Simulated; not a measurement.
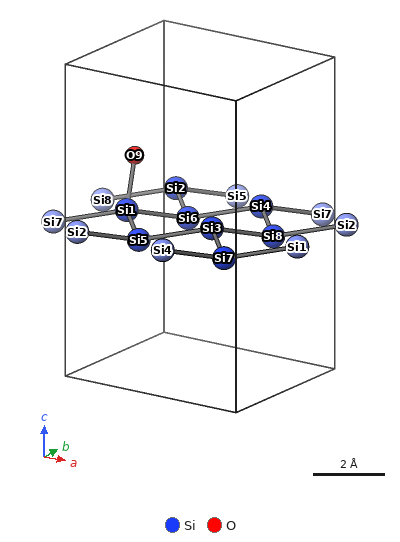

Fig. 1: The structure (ball-and-stick view of the cell of the calculation, with the vacuum cut short, seen slightly off an axis; neighbours outside the cell are drawn fainter; atoms are numbered from 1 in the order of the input). Near neighbours in the crystal (not all of them lie inside the picture): Si has 1 O at 1.60 Å and 3 Si at 2.27 Å; Si has 3 Si at 2.27 Å; O has 1 Si at 1.60 Å.

Run report: Si8O, single-point calculation (part 1 of 2)

System: Si8O (slab, 9 atoms in the cell).
Method: DFT, PBE, dispersion d3bj, plane waves, PAW, PAW set soft_1, spin-polarised.

Figures and captions count atoms from 1; the log counts them from 0 in places.

The input:
```yaml
crystal:
  lattice:
    - [7.6950509495, 0.0, 0.0]
    - [-3.8475254748, 6.6641096057, 0.0]
    - [0.0, 0.0, 15.9707979143]
  atoms:
    - { symbol: Si, position: [0.1666666667, 0.3333333333, 0.279935789] }
    - { symbol: Si, position: [0.1666666667, 0.8333333333, 0.279935789] }
    - { symbol: Si, position: [0.6666666667, 0.3333333333, 0.279935789] }
    - { symbol: Si, position: [0.6666666667, 0.8333333333, 0.279935789] }
    - { symbol: Si, position: [0.3333333333, 0.1666666667, 0.2504571169] }
    - { symbol: Si, position: [0.3333333333, 0.6666666667, 0.2504571169] }
    - { symbol: Si, position: [0.8333333333, 0.1666666667, 0.2504571169] }
    - { symbol: Si, position: [0.8333333333, 0.6666666667, 0.2504571169] }
    - { symbol: O, position: [0.1666666667, 0.4166666667, 0.3717740684], spin: 2.0 }
kpoints:
  mp_grid: { grid: [6, 6, 1] }
hamiltonian:
  xc: pbe
  pseudopotentials: { kind: paw, paw: { folder: soft_1 } }
  dispersion: d3bj
scf:
  occupations: { method: gaussian, width: 0.1 }
  lower_state_search: light
output:
  forces: true
  eigenvalues: true
magnetization:
  spin_polarized: true
efield:
  axis: 3
  dipole_correction: true
  ramp_width: 0.04
```

Command:
```bash
dft run input.yaml --threads 1 --pin off --max-ram 3072MiB --backend cpu --events-out ev --progress --plain --runs-dir out
```

Log:
```
Engine: dft, aarch64-unknown-linux-gnu
Pseudopotentials: kind: paw
Pseudopotential: Si, paw, valence charge 4, recommended cutoff 420 eV (normal), [file]
Pseudopotential: O, paw, valence charge 6, recommended cutoff 420 eV (normal), [file]
Functional definition: PBE
  parameter kappa = 0.804
  parameter beta = 0.06672455060314922
  exchange = pbe_x(kappa = kappa, mu = beta*pi^2/3)
  correlation = pbe_c(beta = beta)
Crystal: 9 atoms, lattice volume = 818.993 Å³
Basis set: ecut = 420 eV, 15995 PW (Γ), exchange–correlation on 108×108×216 points (8 copies of the dense FFT grid, shifted against one another)
Bands: 29, of which v1, the nominal top of the filled ones, is band 19 counted from 1 (18 counted from 0)
Symmetry: 1 space group operations
k-points: 20 of 36 (time reversal used)
Non-local potential: Si, projectors of the file, l = 0: 2, l = 1: 2, l = 2: 1
Non-local potential: O, projectors of the file, l = 0: 2, l = 1: 2, l = 2: 1
PAW form: soft (Blöchl's): semilocal exchange-correlation on the pseudo side does not see the compensation charge
PAW one-centre angular grid: Si, 110 points (default); XC on 64 Gauss nodes
PAW one-centre angular grid: O, 110 points (default); XC on 64 Gauss nodes
Initial density: superposition of atomic densities (neutral atoms: chi_scale 0, normalization atom)
Starting moments: Σ|m| = 2 μB on 1 of 9 sites
Initial wavefunctions: pseudopotential atomic-orbital guess
Functional: x = pbe(κ = 0.804, μ = 0.2195149727645171), c = pbe(β = 0.06672455060314922)
```

The run behind this (9 atoms in its input) took 3 min of wall time on one thread of Arm Neoverse V1, with a peak memory of 1.2 GiB. The host was shared with other jobs. The program was a development build.
